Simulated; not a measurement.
# NaFe2O4: what a guessed cell relaxes into, part 3 of 4

Where does this trial cell of NaFe2O4 go when cell and atoms are let free?

DFT PBE, scalar-relativistic, plane waves, PAW. The steps go on from the part before.

## (4) Relaxation on the finer mesh

The end of the coarse run is made exact in the group found at a tolerance of 0.06 Å and reduced to its primitive cell.

input.yaml

```yaml
crystal:
  lattice:
    - [0.0, 3.7027264041, 3.7027264041]
    - [3.7027264041, 0.0, 3.7027264041]
    - [3.7027264041, 3.7027264041, 0.0]
  atoms:
    - { symbol: Na, position: [0.0, 0.0, 0.0] }
    - { symbol: Fe, position: [0.5, 0.5, 0.5], spin: 3.7 }
    - { symbol: Fe, position: [0.75, 0.75, 0.75], spin: 3.7 }
    - { symbol: O, position: [0.1520347208, 0.5438958376, 0.1520347208], spin: 1.2 }
    - { symbol: O, position: [0.1520347208, 0.1520347208, 0.1520347208], spin: 1.2 }
    - { symbol: O, position: [0.5438958376, 0.1520347208, 0.1520347208], spin: 1.2 }
    - { symbol: O, position: [0.1520347208, 0.1520347208, 0.5438958376], spin: 1.2 }
basis:
  ecutwfc: 420
kpoints:
  mp_grid: { grid: [10, 10, 10] }
hamiltonian:
  xc: pbe
scf:
  occupations: { method: gaussian, width: 0.1 }
output:
  forces: true
  stress: true
  eigenvalues: true
  populations: true
  write_density: true
  write_potential: true
  elf: true
  volumetric_format: npy
magnetization:
  spin_polarized: true
relax:
  adjacent_minimum: "off"
  f_tol: 0.01
  max_steps: 80
  cell: { stress_tol: 0.05 }
```

Launch:

```sh
dft run input.yaml --threads 1 --pin off --max-ram 2560MiB --backend cpu --events-out ev --progress --plain --runs-dir out
```

Log:

```text
Warning: RAYON_NUM_THREADS=1 ignored (pool sized by the plan → 1); use --threads N
Engine: dft, x86_64-unknown-linux-gnu
Pseudopotentials: kind: paw
Pseudopotential: Na, paw, valence charge 9, recommended cutoff 420 eV (normal), Na.paw
Pseudopotential: Fe, paw, valence charge 16, recommended cutoff 420 eV (normal), Fe.paw
Pseudopotential: O, paw, valence charge 6, recommended cutoff 420 eV (normal), O.paw
Functional definition: PBE
  parameter kappa = 0.804
  parameter beta = 0.06672455060314922
  exchange = pbe_x(kappa = kappa, mu = beta*pi^2/3)
  correlation = pbe_c(beta = beta)
Crystal: 7 atoms, lattice volume = 101.530 Å³
Basis set: ecut = 420 eV, 1989 PW (Γ), exchange–correlation on 72×72×72 points (8 copies of the dense FFT grid, shifted against one another)
Bands: 47, of which v1, the nominal top of the filled ones, is band 33 counted from 1 (32 counted from 0)
Symmetry: 24 space group operations
Space group: F-43m (ITA 216), of the structure as read, at distance tolerance 4.7e-5 Å
Magnetic group: BNS 216.74 (UNI 1576), of the structure as read, at distance tolerance 4.7e-5 Å
k-points: 47 of 1000 (time reversal used)
Non-local potential: Na, projectors of the file, l = 0: 3, l = 1: 2, l = 2: 1
Non-local potential: Fe, projectors of the file, l = 0: 3, l = 1: 2, l = 2: 3, l = 3: 1
Non-local potential: O, projectors of the file, l = 0: 2, l = 1: 2, l = 2: 1
PAW form: soft (Blöchl's): semilocal exchange-correlation on the pseudo side does not see the compensation charge
PAW one-centre angular grid: Na, 110 points (default); XC on 64 Gauss nodes
PAW one-centre angular grid: Fe, 590 points (default); XC on 64 Gauss nodes
PAW one-centre angular grid: O, 110 points (default); XC on 64 Gauss nodes
Initial density: superposition of atomic densities (chi_scale 0.1, normalization cell, long waves kept (reshape's long-wave potential 0.05 eV rms))
Starting moments: Σ|m| = 12.2 μB on 6 of 7 sites
Initial wavefunctions: pseudopotential atomic-orbital guess
Functional: x = pbe(κ = 0.804, μ = 0.2195149727645171), c = pbe(β = 0.06672455060314922)
SCF iter   1: F=—  HF=-12704.205464 eV  |F-HF|=—  |Δ(HF+E_count)|=         —  Δρ=1.64e-1 (↑1.15e-1 ↓1.64e-1)  dr2=9.30e1  dr2_m=1.48e0  M=9.318 μB ∫|m|=9.375 μB  β_m=0.30  ethr=3.10e-3  ⟨swp⟩=6.4  Hψ=16405  notcnv=0  defer=18
Mixer restart at iter 1: flushing history
preconditioner: auto → Kerker (q_TF=auto, 2.533 Å⁻¹)  [metal: Δε(μ)=0.004 eV  Ē_g=9.139 eV  σ=0.100 eV  W_gap=0.02  n_scr=26 (ndim 8)  ℏωp=23.6 eV  f_vac=0.000  D(μ)=15.56/eV (n_scr^D=258)]
spin=Collinear: Kerker preconditioning applied to the charge; magnetization (m = ρ↑ − ρ↓) channel mixes plain (no charge-response kernel on spin).
SCF iter   2: F=—  HF=-12699.441059 eV  |F-HF|=—  |Δ(HF+E_count)|=    4.76e0  Δρ=5.97e-2 (↑3.46e-2 ↓5.97e-2)  dr2=1.75e1  dr2_m=3.36e-1  M=10.631 μB ∫|m|=10.749 μB  β_m=0.36  ethr=3.10e-3  ⟨swp⟩=3.4  Hψ=10201  notcnv=0  defer=318
SCF iter   3: F=—  HF=-12696.756564 eV  |F-HF|=—  |Δ(HF+E_count)|=    2.68e0  Δρ=2.93e-2 (↑2.93e-2 ↓2.58e-2)  dr2=3.12e0  dr2_m=3.27e-1  M=11.281 μB ∫|m|=11.446 μB  β_m=0.55  ethr=3.10e-3  ⟨swp⟩=2.9  Hψ=8088  notcnv=0  defer=358
SCF iter   4: F=—  HF=-12697.042451 eV  |F-HF|=—  |Δ(HF+E_count)|=   2.86e-1  Δρ=2.53e-2 (↑1.38e-2 ↓2.53e-2)  dr2=9.77e-1  dr2_m=8.38e-2  M=11.402 μB ∫|m|=11.670 μB  β_m=0.64  ethr=3.10e-3  ⟨swp⟩=2.1  Hψ=7523  notcnv=0  defer=348
SCF iter   5: F=—  HF=-12697.543349 eV  |F-HF|=—  |Δ(HF+E_count)|=   5.01e-1  Δρ=1.69e-2 (↑6.27e-3 ↓1.69e-2)  dr2=4.77e-1  dr2_m=6.57e-2  M=11.417 μB ∫|m|=11.703 μB  β_m=0.82  ethr=1.50e-3  ⟨swp⟩=2.6  Hψ=7385  notcnv=0  defer=343
SCF iter   6: F=—  HF=-12697.649461 eV  |F-HF|=—  |Δ(HF+E_count)|=   1.06e-1  Δρ=9.08e-3 (↑6.91e-3 ↓9.08e-3)  dr2=2.02e-1  dr2_m=9.46e-3  M=11.444 μB ∫|m|=11.742 μB  β_m=0.72  ethr=7.34e-4  ⟨swp⟩=2.5  Hψ=7816  notcnv=0  defer=343
SCF iter   7: F=—  HF=-12697.619798 eV  |F-HF|=—  |Δ(HF+E_count)|=         —  Δρ=4.74e-3 (↑3.66e-3 ↓4.74e-3)  dr2=3.59e-2  dr2_m=7.61e-3  M=11.493 μB ∫|m|=11.802 μB  β_m=0.72  ethr=3.11e-4  ⟨swp⟩=2.0  Hψ=8705  notcnv=0  defer=343
Mixer restart at iter 7: flushing history
SCF iter   8: F=—  HF=-12697.621528 eV  |F-HF|=—  |Δ(HF+E_count)|=   1.73e-3  Δρ=4.98e-3 (↑2.21e-3 ↓4.98e-3)  dr2=3.83e-2  dr2_m=4.77e-3  M=11.490 μB ∫|m|=11.806 μB  β_m=0.68  ethr=5.53e-5  ⟨swp⟩=2.0  Hψ=8040  notcnv=0  defer=343
SCF iter   9: F=—  HF=-12697.620157 eV  |F-HF|=—  |Δ(HF+E_count)|=   1.37e-3  Δρ=2.42e-3 (↑1.67e-3 ↓2.42e-3)  dr2=1.11e-2  dr2_m=1.48e-3  M=11.492 μB ∫|m|=11.812 μB  β_m=0.71  ethr=5.53e-5  ⟨swp⟩=2.0  Hψ=8347  notcnv=0  defer=343
SCF iter  10: F=—  HF=-12697.619054 eV  |F-HF|=—  |Δ(HF+E_count)|=   1.10e-3  Δρ=1.14e-3 (↑7.39e-4 ↓1.14e-3)  dr2=3.46e-3  dr2_m=1.36e-4  M=11.486 μB ∫|m|=11.810 μB  β_m=0.83  ethr=1.71e-5  ⟨swp⟩=1.9  Hψ=5450  notcnv=0  defer=341
SCF iter  11: F=—  HF=-12697.618629 eV  |F-HF|=—  |Δ(HF+E_count)|=   4.24e-4  Δρ=4.98e-4 (↑2.94e-4 ↓4.98e-4)  dr2=8.40e-4  dr2_m=1.76e-5  M=11.485 μB ∫|m|=11.810 μB  β_m=0.92  ethr=5.33e-6  ⟨swp⟩=2.0  Hψ=4944  notcnv=0  defer=341
SCF iter  12: F=—  HF=-12697.618568 eV  |F-HF|=—  |Δ(HF+E_count)|=   6.15e-5  Δρ=4.96e-4 (↑3.51e-4 ↓4.96e-4)  dr2=4.78e-4  dr2_m=1.82e-5  M=11.484 μB ∫|m|=11.809 μB  β_m=0.72  ethr=1.29e-6  ⟨swp⟩=2.0  Hψ=7146  notcnv=0  defer=341
SCF iter  13: F=—  HF=-12697.618473 eV  |F-HF|=—  |Δ(HF+E_count)|=   9.42e-5  Δρ=1.34e-4 (↑4.97e-5 ↓1.34e-4)  dr2=2.65e-5  dr2_m=3.61e-6  M=11.485 μB ∫|m|=11.811 μB  β_m=0.86  ethr=7.36e-7  ⟨swp⟩=2.7  Hψ=7763  notcnv=0  defer=341
SCF iter  14: F=—  HF=-12697.618462 eV  |F-HF|=—  |Δ(HF+E_count)|=   1.19e-5  Δρ=2.29e-5 (↑1.09e-5 ↓2.29e-5)  dr2=6.98e-7  dr2_m=9.64e-8  M=11.485 μB ∫|m|=11.811 μB  β_m=0.80  ethr=4.08e-8  ⟨swp⟩=2.0  Hψ=5963  notcnv=0  defer=341
SCF iter  15: F=—  HF=-12707.253767 eV  |F-HF|=—  |Δ(HF+E_count)|=         —  Δρ=2.57e-1 (↑2.57e-1 ↓2.51e-1)  dr2=1.63e-1  dr2_m=6.00e1  M=4.933 μB ∫|m|=11.571 μB  β_m=1.00  ethr=1.07e-9  ⟨swp⟩=2.5  Hψ=6672  notcnv=0  defer=341
Mixer restart at iter 15: flushing history
SCF iter  16: F=—  HF=-12697.340986 eV  |F-HF|=—  |Δ(HF+E_count)|=    9.91e0  Δρ=2.72e-2 (↑6.39e-3 ↓2.72e-2)  dr2=8.52e-1  dr2_m=1.25e-1  M=5.150 μB ∫|m|=11.987 μB  β_m=0.80  ethr=7.69e-5  ⟨swp⟩=3.0  Hψ=10410  notcnv=0  defer=341
SCF iter  17: F=—  HF=-12697.346407 eV  |F-HF|=—  |Δ(HF+E_count)|=   5.42e-3  Δρ=3.45e-2 (↑3.45e-2 ↓1.70e-2)  dr2=1.75e0  dr2_m=1.60e-1  M=4.490 μB ∫|m|=12.059 μB  β_m=0.56  ethr=7.69e-5  ⟨swp⟩=3.6  Hψ=11916  notcnv=0  defer=431
SCF iter  18: F=—  HF=-12697.221800 eV  |F-HF|=—  |Δ(HF+E_count)|=   1.25e-1  Δρ=9.17e-3 (↑9.17e-3 ↓4.96e-3)  dr2=2.54e-2  dr2_m=4.36e-2  M=4.800 μB ∫|m|=12.061 μB  β_m=0.80  ethr=7.69e-5  ⟨swp⟩=2.6  Hψ=9391  notcnv=0  defer=436
SCF iter  19: F=—  HF=-12697.239013 eV  |F-HF|=—  |Δ(HF+E_count)|=   1.72e-2  Δρ=5.15e-3 (↑2.97e-3 ↓5.15e-3)  dr2=5.82e-2  dr2_m=2.79e-3  M=4.735 μB ∫|m|=12.100 μB  β_m=0.64  ethr=3.90e-5  ⟨swp⟩=2.0  Hψ=8815  notcnv=0  defer=436
SCF iter  20: F=—  HF=-12697.234232 eV  |F-HF|=—  |Δ(HF+E_count)|=   4.78e-3  Δρ=1.13e-3 (↑9.18e-4 ↓1.13e-3)  dr2=6.46e-3  dr2_m=2.76e-4  M=4.756 μB ∫|m|=12.100 μB  β_m=0.69  ethr=3.90e-5  ⟨swp⟩=2.0  Hψ=8111  notcnv=0  defer=436
SCF iter  21: F=—  HF=-12697.233044 eV  |F-HF|=—  |Δ(HF+E_count)|=         —  Δρ=7.10e-4 (↑7.10e-4 ↓5.21e-4)  dr2=7.84e-4  dr2_m=1.08e-4  M=4.799 μB ∫|m|=12.094 μB  ethr=9.94e-6  ⟨swp⟩=1.4  Hψ=4852  notcnv=0  defer=436
Mixer restart at iter 21: flushing history
SCF iter  22: F=—  HF=-12697.618462 eV  |F-HF|=—  |Δ(HF+E_count)|=         —  Δρ=3.03e-5 (↑5.28e-6 ↓3.03e-5)  dr2=1.32e-6  dr2_m=1.67e-7  M=11.485 μB ∫|m|=11.810 μB  β_m=0.69  ethr=1.07e-9  ⟨swp⟩=3.2  Hψ=11905  notcnv=0  defer=293
SCF iter  23: F=—  HF=-12697.618462 eV  |F-HF|=—  |Δ(HF+E_count)|=   8.61e-8  Δρ=2.41e-5 (↑1.40e-5 ↓2.41e-5)  dr2=9.79e-7  dr2_m=4.14e-8  M=11.485 μB ∫|m|=11.810 μB  β_m=0.54  ethr=1.07e-9  ⟨swp⟩=2.0  Hψ=7990  notcnv=0  defer=293
SCF iter  24: F=—  HF=-12697.618462 eV  |F-HF|=—  |Δ(HF+E_count)|=   6.92e-8  Δρ=2.46e-6 (↑1.81e-6 ↓2.46e-6)  dr2=1.73e-8  dr2_m=1.43e-9  M=11.485 μB ∫|m|=11.810 μB  β_m=0.61  ethr=1.07e-9  ⟨swp⟩=2.0  Hψ=6760  notcnv=0  defer=293
SCF iter  25: F=—  HF=-12697.618462 eV  |F-HF|=—  |Δ(HF+E_count)|=   8.22e-9  Δρ=1.93e-6 (↑1.12e-6 ↓1.93e-6)  dr2=6.34e-9  dr2_m=9.90e-10  M=11.485 μB ∫|m|=11.810 μB  β_m=0.80  ethr=2.66e-11  ⟨swp⟩=2.4  Hψ=6968  notcnv=0  defer=293
SCF iter  26: F=—  HF=-12697.618462 eV  |F-HF|=—  |Δ(HF+E_count)|=   9.76e-9  Δρ=9.10e-6 (↑3.73e-7 ↓9.10e-6)  dr2=1.16e-7  dr2_m=1.83e-8  M=11.485 μB ∫|m|=11.810 μB  β_m=0.90  ethr=9.75e-12  ⟨swp⟩=2.0  Hψ=5758  notcnv=0  defer=293
SCF iter  27: F=-12697.618462 eV  HF=-12697.618462 eV  |F-HF|=1.54e-8  |Δ(HF+E_count)|=   2.34e-9  Δρ=3.46e-6 (↑3.73e-7 ↓3.46e-6)  dr2=1.71e-8  dr2_m=2.40e-9  M=11.485 μB ∫|m|=11.810 μB  ethr=9.75e-12  ⟨swp⟩=9.8  Hψ=23726  notcnv=0
SCF 1 converged in 27 iterations: F = -12697.618462 eV  dr2 = 1.71e-8
relax step   1: F+E_penalty+E_count = -12697.61846169 eV  Δ(F+E_penalty+E_count) = +0.000e0 eV  max|allowed force component| = 1.428e-3 eV/Å  Δτ_max = 0.0000 Å  P = +0.193 GPa  Ω = 101.530 Å³  (27 SCF iters, dr2 threshold 1.00e-7 eV, accepted)
[... 17 lines left out ...]
relax step   2: F+E_penalty+E_count = -12697.61807968 eV  Δ(F+E_penalty+E_count) = +3.820e-4 eV  max|allowed force component| = 5.163e-3 eV/Å  Δτ_max = 0.0001 Å  P = +0.091 GPa  Ω = 101.700 Å³  energy of the carried Pulay correction = -5.298e-4 eV  (9 SCF iters, dr2 threshold 9.34e-8 eV, accepted)
[... 14 lines left out ...]
relax step   3: F+E_penalty+E_count = -12697.61762242 eV  Δ(F+E_penalty+E_count) = +4.573e-4 eV  max|allowed force component| = 8.504e-4 eV/Å  Δτ_max = 0.0005 Å  P = +0.001 GPa  Ω = 101.865 Å³  energy of the carried Pulay correction = -1.044e-3 eV  (9 SCF iters, dr2 threshold 2.09e-8 eV, accepted)
[... 26 lines left out ...]
relax step   4: F+E_penalty+E_count = -12697.61854648 eV  Δ(F+E_penalty+E_count) = -9.241e-4 eV  max|allowed force component| = 7.882e-4 eV/Å  Δτ_max = 0.0000 Å  P = +0.018 GPa  Ω = 101.865 Å³  stress off target by 1.80e-2 GPa  SCF on the basis re-selected at this cell (its energy is not comparable with the rows above)  (19 SCF iters)
basis re-selected at this cell: Δ(F+E_penalty+E_count) = -9.241e-4 eV, ΔP = +0.017 GPa vs the last step (what re-selecting the basis moved, of the pressure what is left beyond the Pulay correction that the steps carried, after the strain that the cell walked since its last selection, with what the two solves' SCF thresholds leave and, on support functions, any second-order correction that the steps lacked; it is no measure of the basis error at this ecutwfc). This SCF's stress stands 1.80e-2 GPa from its target on what of the cell is left free (relax.cell.stress_tol is 5.00e-2 GPa) and its largest allowed force component is 7.88e-4 eV/Å (relax.f_tol is 1.00e-2 eV/Å): within both
SCF converged after 19 iterations
Magnetization: 11.4929 μB (38.2464 up, 26.7536 down)
Absolute magnetization: 11.8189 μB (∫|ρ↑−ρ↓|, with the PAW one-centre terms)
Spin contamination: 0.1542 ħ² per cell (⟨S²⟩ above its minimum at these occupations)
Per-site moments (μB) at R_I (Å): [(0.02871938359374245, 0.805441451643182), (3.4299277293936963, 1.250860122368584), (3.3190711481504955, 1.3004589882146083), (1.092044904050555, 0.805441451643182), (1.0920449040505544, 0.8054414516431821), (1.0920449040505544, 0.805441451643182), (1.092044904050556, 0.8054414516431821)]
Free energy (F): -12697.618546 eV
Harris-Foulkes:  -12697.618546 eV  (|F-HF|=1.46e-11)
Internal energy: -12697.589127 eV  (E = F + TS)
E sigma→0 (E₀):  -12697.603837 eV
Entropy (-TS):   -0.029420 eV (-4.203 meV/atom)
Fermi energy:    5.676434 eV
--- Per-component energies (eV) ---
  E_band       = -1072.948709
  E_kinetic    = 1477.603235
  E_local      = -8347.566067  (includes V_loc(G=0)·N_el)
  E_nonlocal   = 780.121691
  E_hartree    = 3259.476799
  E_xc         = -550.024439
  E_vxc        = -703.224600  (∫ρ·V_xc dr)
  E_paw        = -3638.743659  (= ΣΔE_a)
  E_vpaw       = -798.847160  (= ΣTr[D̂ρ^β])
  E_aug_tail   = 0.010625  (compensation charges beyond the density's cutoff)
  E_ewald      = -5678.467312
  E_smearing   = -0.029420  (= −TS)
  E_closure    = 0.000000  (closes the sum)
  Σ components = -12697.618546   (vs F -12697.618546, Δ=0.00e0)
--- Forces (eV/Å), atoms counted from 1 ---
  atom   1  Na     0.00000000    -0.00000000     0.00000000
  atom   2  Fe    -0.00000000     0.00000000    -0.00000000
  atom   3  Fe    -0.00000000     0.00000000    -0.00000000
  atom   4  O     -0.00078822     0.00078822    -0.00078822
  atom   5  O      0.00078822     0.00078822     0.00078822
  atom   6  O      0.00078822    -0.00078822    -0.00078822
  atom   7  O     -0.00078822    -0.00078822     0.00078822
  max |Σ_I F_I| component: 1.93e-16 eV/Å
--- Stress (GPa, compression-positive) ---
        0.018047       0.000000       0.000000
        0.000000       0.018047       0.000000
        0.000000       0.000000       0.018047
  P = ⅓ Tr σ = 0.0180 GPa (0.180 kbar)
--- Band table (eV; the first three rows and the last of 94) ---
  k-point 0 ↑: bands = ["-83.7771", "-83.4294", "-49.8347", "-49.8347", "-49.8347", "-49.5008", "-49.5008", "-49.5008", "-43.7265", "-15.9046", "-15.9046", "-15.9046", "-14.3276", "-11.4882", "-11.4882", "-11.4882", "-0.7619", "0.7583", "0.7583", "0.7583", "1.2721", "1.2721", "2.6454", "2.6454", "2.6454", "2.7741", "2.7741", "3.0417", "3.0417", "3.2549", "3.2549", "3.2549", "3.6273", "4.4889", "4.4889", "4.4889", "4.7841", "4.7841", "4.7841", "10.0731", "10.0731", "10.0731", "10.1963", "13.3355", "13.3355", "13.3355", "17.5871"]
[... 3 lines left out ...]
--- Relaxed structure (3 steps of the walk, 3 accepted, 1 SCFs on fresh bases) ---
  F+E_penalty+E_count = -12697.61854648 eV   max|allowed force component| = 7.882e-4 eV/Å   (the final SCF, on the basis selected at the relaxed cell)
  cell:  # Å, volume = 101.8650 Å³
    - [-4.84060343125081e-34, 3.706793001472798, 3.706793001472798]
    - [3.706793001472798, -3.8215290246716924e-34, 3.706793001472798]
    - [3.706793001472798, 3.706793001472798, -2.0381488131582358e-34]
  atoms:
    - { symbol: Na, position: [2.6143915276397023e-21, 2.614391527640855e-21, -2.0915132221116815e-21] }
    - { symbol: Fe, position: [0.5, 0.5, 0.5] }
    - { symbol: Fe, position: [0.75, 0.75, 0.75] }
    - { symbol: O, position: [0.15206212886282836, 0.543813613411515, 0.15206212886282833] }
    - { symbol: O, position: [0.15206212886282836, 0.15206212886282836, 0.15206212886282836] }
    - { symbol: O, position: [0.543813613411515, 0.15206212886282836, 0.15206212886282833] }
    - { symbol: O, position: [0.15206212886282836, 0.15206212886282836, 0.543813613411515] }
--- Löwdin populations: 7 sites ---
  site symbol       q [e]    m [muB]
     0     Na      8.4136    -0.0228
     1     Fe     15.1393     3.4172
     2     Fe     15.2654     3.2941
     3      O      6.4610     1.2296
     4      O      6.4610     1.2296
     5      O      6.4610     1.2296
     6      O      6.4610     1.2296
  spilling = 0.005196 (of n_electrons = 65.000000)
```

Run time: 5.8 min. Hardware: 1 thread of Intel Xeon Platinum 8259CL at 2.50GHz (Skylake/Cascade Lake), shared host; peak memory 0.81 GiB.

The steps of the relaxation:

| step | energy from step 1 (eV/cell) | largest force component (eV/Å) | pressure (GPa) | volume (Å³) |
| --- | --- | --- | --- | --- |
| 1 | 0.0000 | 0.0014 | 0.19 | 101.53 |
| 2 | 0.0004 | 0.0052 | 0.09 | 101.70 |
| 3 | 0.0008 | 0.0008 | 0.00 | 101.87 |
| 4 | -0.0001 | 0.0008 | 0.02 | 101.87 |

Step 1 is the start. Step 4 repeats the geometry before it on a plane-wave basis chosen anew for that cell, so its energy need not be comparable with the rows above.

Lengths and angles in the start's conventional setting:

|  | before | after | change |
| --- | --- | --- | --- |
| a (Å) | 7.405 | 7.414 | +0.1 % |
| b (Å) | 7.405 | 7.414 | +0.1 % |
| c (Å) | 7.405 | 7.414 | +0.1 % |
| volume (Å³/atom) | 14.50 | 14.55 | +0.3 % |
| shortest distance (Å) | 1.950 | 1.953 | +0.1 % |
| space group (0.01 Å) | F-43m | F-43m | same |

Forces and stress were held to the start's 24 operations: a distortion of lower symmetry was not tested.

Site by site:

```csv
atom,moment in the atom's sphere (μB),Löwdin electrons
Na1,0.03,8.41
Fe2,3.43,15.14
Fe3,3.32,15.27
O4,1.09,6.46
O5,1.09,6.46
O6,1.09,6.46
O7,1.09,6.46
```

The Löwdin counts miss 0.34 of the 65 electrons, which the atomic orbitals do not span, so they are no charges.

The maps below are laid out on this run's own conventional cell (a, b, c = 7.414, 7.414, 7.414 Å).

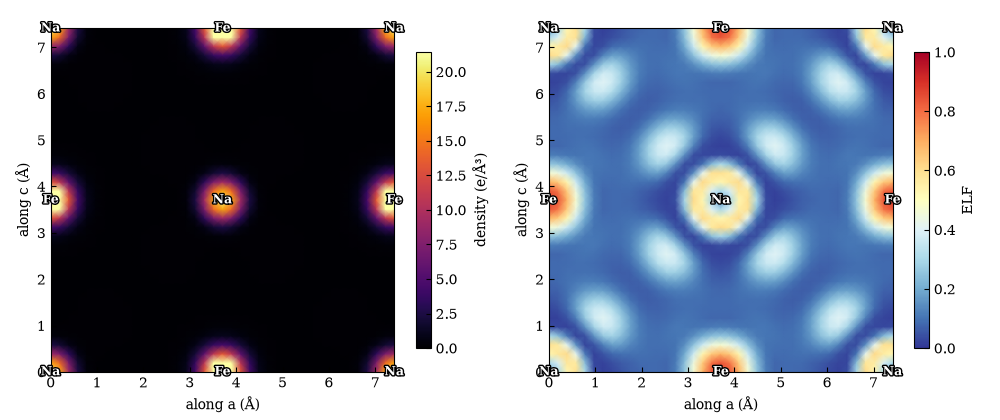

Density (left) and ELF (right) in a lattice plane of the grid's cell (edges 7.41 and 7.41 Å, at 0.000 of the third edge), which holds Na and Fe. Only atoms in the plane are labelled; the density scale stops at 21.43 e/Å³. Both are smooth fields of the valence electrons: close to the nuclei they are not physical.

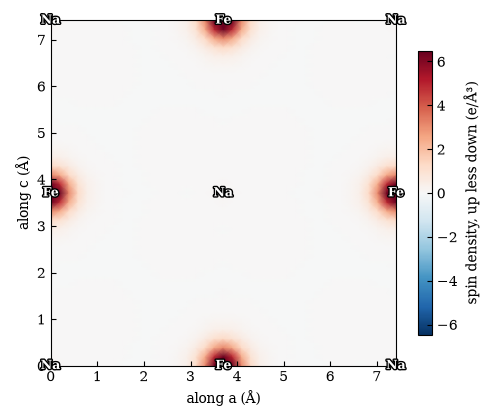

Spin density in a lattice plane of the grid's cell (edges 7.41 and 7.41 Å, at 0.000 of the third edge), which holds Na and Fe.

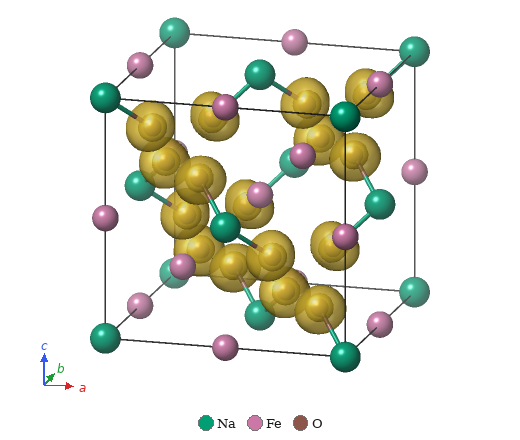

Surface of ELF = 0.78, drawn in one cell.

The highest ELF values outside the cores: 0.84 in the shell around O, 0.6 Å from O; 0.84 beside O, off the lines to its neighbours, 0.6 Å from O.

(Part 3 of 4 ends here.)
